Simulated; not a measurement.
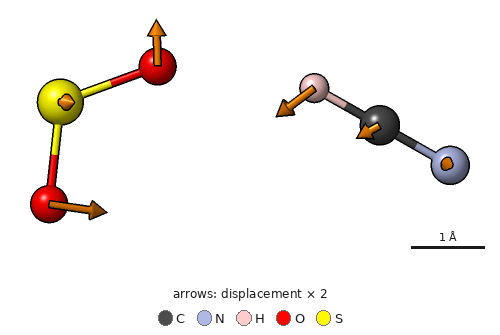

A relaxation of CHNO$_{2}$S (coarse preliminary run). The starting structure is drawn; orange arrows show the displacements, 2 times their true length. The two geometries are superimposed by the best rigid fit.

A ball-and-stick model, seen face on.

The calculation used RKS PBE-D4/def2-SVP. (force threshold 0.03 eV/Å; at most 250 steps)

Describe the change and its energy.

The largest move after the best rigid fit is that of an O atom, 0.42 Å. Largest moves by element: O 0.42 Å, H 0.35 Å, C 0.19 Å, S 0.15 Å, N 0.11 Å. Some distances before and after: O–S 1.437 → 1.489 Å, C–H 1.059 → 1.094 Å, C–N 1.139 → 1.168 Å. Bond angles that change, for instance: O–S–O 116.0° → 118.0°. After 11 geometry steps the energy has fallen by 25.2 kJ/mol. Largest force component: 3.1 eV/Å at the start, 0.024 eV/Å at the end. Cost: 3 s on 4 threads of AMD EPYC 9R45 96-Core, on a shared host.
